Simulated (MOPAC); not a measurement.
# CH₆N (charge +1): energy and gradient calculation

System: CH₆N, charge +1, SMILES C[NH3+].
Method: PM6-DH2X, closed shell, dispersion DH2X, COSMO solvent water (MOPAC 23.2.5).

The geometry comes from this level: PBE0-D4/def2-TZVP.

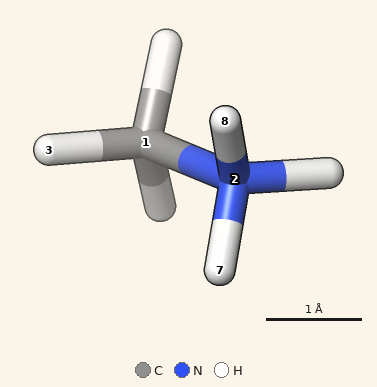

**Figure 1.** The input geometry (stick view, seen at a tilt; atoms are numbered from 1 in the order of the input). Bond lengths as drawn: C–H 1.09 Å, C–N 1.50 Å and H–N 1.02 Å.

### Input file (input.mop)
```
PM6-DH2X SINGLET 1SCF EPS=78.4 CHARGE=1 GRADIENTS RSOLV=1.6 DISP AUX(PRECISION=9) THREADS=1
PM6-DH2X gradient
C[NH3+]
C     0.000000  0    0.000000  0    0.000000  0   0   0   0
N     1.497058  1    0.000000  0    0.000000  0   1   0   0
H     1.087487  1  108.485270  1    0.000000  0   1   2   0
H     1.087551  1  110.430110  1 -118.766090  1   1   3   2
H     1.087410  1  110.442990  1 -122.454290  1   1   3   4
H     1.022571  1  111.435760  1   59.977160  1   2   1   5
H     1.022637  1  107.434920  1  122.327590  1   2   6   1
H     1.022562  1  107.440580  1  115.336340  1   2   6   7
```

Run as:
```bash
mopac input.mop
```

### Log
```
MOPAC v23.2.5
PM6-DH2X CALCULATION RESULTS

 *  PM6-DH2X   - CORRECT DISPERSION, HALOGEN AND HYDROGEN BOND TERMS USING PM6-DH2X
 *  SINGLET    - SPIN STATE DEFINED AS A SINGLET
 *
 *
 *
 *                 CHARGE ON SYSTEM = +1
 *
 *
 *
 *  EPS=78.4   - USE COSMO IMPLICIT SOLVATION MODEL
 *  RSOLV=  1.600
 *  1SCF       - DO 1 SCF AND THEN STOP
 *  THREADS=1  - MULTI-THREADING NOT USED
 *  AUX        - OUTPUT AUXILIARY INFORMATION
 *  GRADIENTS  - ALL GRADIENTS TO BE PRINTED
 *  DISP       - PRINT DISPERSION AND HYDROGEN BOND ENERGIES
PM6-DH2X SINGLET 1SCF EPS=78.4 CHARGE=1 GRADIENTS RSOLV=1.6 DISP AUX(PRECISION=9) THREADS=1
 PM6-DH2X gradient
 C[NH3+]
  ATOM    CHEMICAL      BOND LENGTH      BOND ANGLE     TWIST ANGLE
 NUMBER    SYMBOL       (ANGSTROMS)      (DEGREES)       (DEGREES)
   (I)                     NA:I           NB:NA:I       NC:NB:NA:I       NA    NB    NC
     1       C          0.00000000       0.0000000       0.0000000        0     0     0
     2       N          1.49705800  *    0.0000000       0.0000000        1     0     0
     3       H          1.08748700  *  108.4852700  *    0.0000000        1     2     0
     4       H          1.08755100  *  110.4301100  * -118.7660900  *     1     3     2
     5       H          1.08741000  *  110.4429900  * -122.4542900  *     1     3     4
     6       H          1.02257100  *  111.4357600  *   59.9771600  *     2     1     5
     7       H          1.02263700  *  107.4349200  *  122.3275900  *     2     6     1
     8       H          1.02256200  *  107.4405800  *  115.3363400  *     2     6     7

          CARTESIAN COORDINATES

    NO.       ATOM           X           Y           Z

     1         C          0.0000      0.0000      0.0000
     2         N          1.4971      0.0000      0.0000
     3         H         -0.3448      1.0314      0.0000
     4         H         -0.3448     -0.5155     -0.8934
     5         H         -0.3448     -0.5157      0.8931
     6         H          1.8708     -0.9518      0.0003
     7         H          1.8707      0.4761      0.8243
     8         H          1.8708      0.4757     -0.8244

           Empirical Formula: C H6 N  =     8 atoms

      MOLECULAR POINT GROUP   :   C3v

 SINGLET STATE CALCULATION

      RHF CALCULATION, NO. OF DOUBLY OCCUPIED LEVELS = 7

 -------------------------------------------------------------------------------
 PM6-DH2X SINGLET 1SCF EPS=78.4 CHARGE=1 GRADIENTS RSOLV=1.6 DISP AUX(PRECISION=9) THREADS=1
 PM6-DH2X gradient
 C[NH3+]

     1SCF WAS SPECIFIED, SO BFGS WAS NOT USED
     SCF FIELD WAS ACHIEVED

                              PM6-DH2X CALCULATION

          FINAL HEAT OF FORMATION =         73.35368 KCAL/MOL =     306.91182 KJ/MOL

          TOTAL ENERGY            =      -8770.36662 KCAL/MOL = ELECTRONIC ENERGY + CORE-CORE REPULSION + SOLVATION ENERGY
          ENERGY OF ATOMS         =       8843.75578 KCAL/MOL
                              SUM =         73.38915 KCAL/MOL
          DISPERSION ENERGY       =         -0.03547 KCAL/MOL
                              SUM =         73.35368 KCAL/MOL = FINAL HEAT OF FORMATION

          VAN DER WAALS AREA      =         74.77 SQUARE ANGSTROMS

          TOTAL ENERGY            =       -380.31909 EV
          ELECTRONIC ENERGY       =       -399.13391 EV
          CORE-CORE REPULSION     =         18.81482 EV

          DIELECTRIC ENERGY       =         -3.25985 EV
          COSMO AREA              =         74.77 SQUARE ANGSTROMS
          COSMO VOLUME            =         55.34 CUBIC ANGSTROMS

          GRADIENT NORM           =         32.16034          =       11.37040 PER ATOM
          IONIZATION POTENTIAL    =         13.936883 EV
          HOMO LUMO ENERGIES (EV) =        -13.937  1.435
          NO. OF FILLED LEVELS    =          7
          MOLECULAR WEIGHT        =         32.0651         POINT GROUP:  C3v

          MOLECULAR DIMENSIONS (Angstroms)

            Atom       Atom       Distance
            H     7    H     4     2.97359
            H     8    H     5     2.80407
            H     6    H     3     2.71526

          SCF CALCULATIONS        =          2

          WALL-CLOCK TIME         =      0.008 SECONDS
          COMPUTATION TIME        =      0.012 SECONDS

          LARGEST ATOMIC GRADIENTS

          Atom     Label                     Cartesian Gradients           Cartesian Coordinates       |Gradient|
                                           X          Y          Z        X          Y          Z

             2       N                 -17.723      0.000      0.000    1.49706    0.00000    0.00000     17.723
             5       H                 -13.130      3.948     -7.052   -0.34482   -0.51574    0.89307     15.418
             4       H                 -12.998      4.086     -0.033   -0.34478   -0.51554   -0.89337     13.625
             3       H                 -13.120     -0.061      0.000   -0.34480    1.03138    0.00000     13.120
             6       H                  -6.627     -0.101     -0.142    1.87076   -0.95184    0.00027      6.629
             7       H                  -6.388      0.143      0.013    1.87073    0.47612    0.82430      6.390
             8       H                  -6.311      0.234      0.161    1.87077    0.47574   -0.82441      6.317

       FINAL  POINT  AND  DERIVATIVES

   PARAMETER     ATOM    TYPE            VALUE        GRADIENT
      1          2  N    BOND            1.497058    -17.722980  KCAL/ANGSTROM
      2          3  H    BOND            1.087487    -13.119932  KCAL/ANGSTROM
      3          3  H    ANGLE         108.485270     -0.060715  KCAL/RADIAN
      4          4  H    BOND            1.087551    -12.998140  KCAL/ANGSTROM
      5          4  H    ANGLE         110.430110      4.085818  KCAL/RADIAN
      6          4  H    DIHEDRAL     -118.766090     -0.032760  KCAL/RADIAN
      7          5  H    BOND            1.087410    -13.130205  KCAL/ANGSTROM
      8          5  H    ANGLE         110.442990      3.948099  KCAL/RADIAN
      9          5  H    DIHEDRAL     -122.454290     -7.052102  KCAL/RADIAN
     10          6  H    BOND            1.022571     -6.626727  KCAL/ANGSTROM
     11          6  H    ANGLE         111.435760     -0.101225  KCAL/RADIAN
     12          6  H    DIHEDRAL       59.977160     -0.142003  KCAL/RADIAN
     13          7  H    BOND            1.022637     -6.388243  KCAL/ANGSTROM
     14          7  H    ANGLE         107.434920      0.142501  KCAL/RADIAN
     15          7  H    DIHEDRAL      122.327590      0.012898  KCAL/RADIAN
     16          8  H    BOND            1.022562     -6.310603  KCAL/ANGSTROM
     17          8  H    ANGLE         107.440580      0.233599  KCAL/RADIAN
     18          8  H    DIHEDRAL      115.336340      0.161187  KCAL/RADIAN

  ATOM    CHEMICAL      BOND LENGTH      BOND ANGLE     TWIST ANGLE
 NUMBER    SYMBOL       (ANGSTROMS)      (DEGREES)       (DEGREES)
   (I)                     NA:I           NB:NA:I       NC:NB:NA:I       NA    NB    NC
     1       C          0.00000000       0.0000000       0.0000000        0     0     0
     2       N          1.49705800  *    0.0000000       0.0000000        1     0     0
     3       H          1.08748700  *  108.4852700  *    0.0000000        1     2     0
     4       H          1.08755100  *  110.4301100  * -118.7660900  *     1     3     2
     5       H          1.08741000  *  110.4429900  * -122.4542900  *     1     3     4
     6       H          1.02257100  *  111.4357600  *   59.9771600  *     2     1     5
     7       H          1.02263700  *  107.4349200  *  122.3275900  *     2     6     1
     8       H          1.02256200  *  107.4405800  *  115.3363400  *     2     6     7

                             CARTESIAN COORDINATES

   1    C        0.000000000     0.000000000     0.000000000
   2    N        1.497058000     0.000000000     0.000000000
   3    H       -0.344799546     1.031378324     0.000000000
   4    H       -0.344778144    -0.515540361    -0.893371896
   5    H       -0.344821884    -0.515744612     0.893065435
   6    H        1.870764561    -0.951837582     0.000273092
   7    H        1.870730605     0.476120877     0.824296141
   8    H        1.870766474     0.475741322    -0.824405977

           Empirical Formula: C H6 N  =     8 atoms

      MOLECULAR POINT GROUP   :   C3v

                  EIGENVALUES
 -34.02230 -24.94293 -18.63636 -18.63126 -16.49809 -13.93895 -13.93688   1.43506
   4.18490   4.86097   4.86386   5.51504   5.51866   5.80263

              NET ATOMIC CHARGES AND DIPOLE CONTRIBUTIONS

  ATOM NO.   TYPE          CHARGE      No. of ELECS.   s-Pop       p-Pop
    1          C          -0.423736        4.4237     1.10682     3.31692
    2          N           0.022075        4.9779     1.36494     3.61298
    3          H           0.202447        0.7976     0.79755
    4          H           0.201788        0.7982     0.79821
    5          H           0.202270        0.7977     0.79773
    6          H           0.265376        0.7346     0.73462
    7          H           0.265088        0.7349     0.73491
    8          H           0.264693        0.7353     0.73531
 DIPOLE           X         Y         Z       TOTAL
 POINT-CHG.     2.467    -0.000     0.004     2.467
 HYBRID         0.386     0.000    -0.001     0.386
 SUM            2.853    -0.000     0.003     2.853

          ATOMIC ORBITAL ELECTRON POPULATIONS

     Atom    s        px        py        pz
    1  C   1.10682   0.86422   1.22655   1.22615
    2  N   1.36494   1.12382   1.24479   1.24437
    3  H   0.79755
    4  H   0.79821
    5  H   0.79773
    6  H   0.73462
    7  H   0.73491
    8  H   0.73531

 *                    *
 * JOB ENDED NORMALLY *
 *                    *

 TOTAL JOB TIME:             0.02 SECONDS

 == MOPAC DONE ==
```

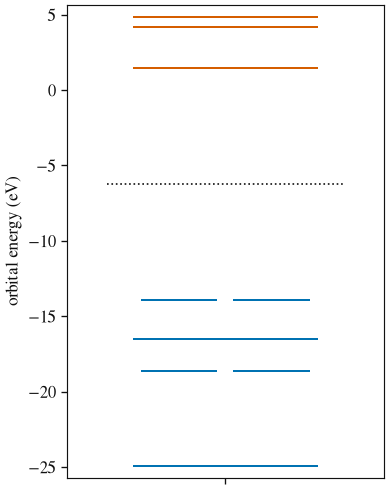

**Figure 2.** Orbital energies near the frontier; the dotted line parts filled from empty levels, and levels within 0.02 eV of each other stand side by side. Highest filled −13.94 eV, lowest empty 1.44 eV, 15.38 eV apart.

### Key numbers

- outcome: converged
- total energy: −13.976469 hartree
- dispersion energy: −0.000057 hartree
- heat of formation: 73.35 kcal/mol
- basis functions: 14
- HOMO: −13.94 eV
- LUMO: 1.44 eV
- hardware: 1 thread of Arm Neoverse N1, 98 GiB of memory available, shared host
- peak memory: 0.11 GiB

### Remarks

MOPAC's energies along a path are heats of formation.
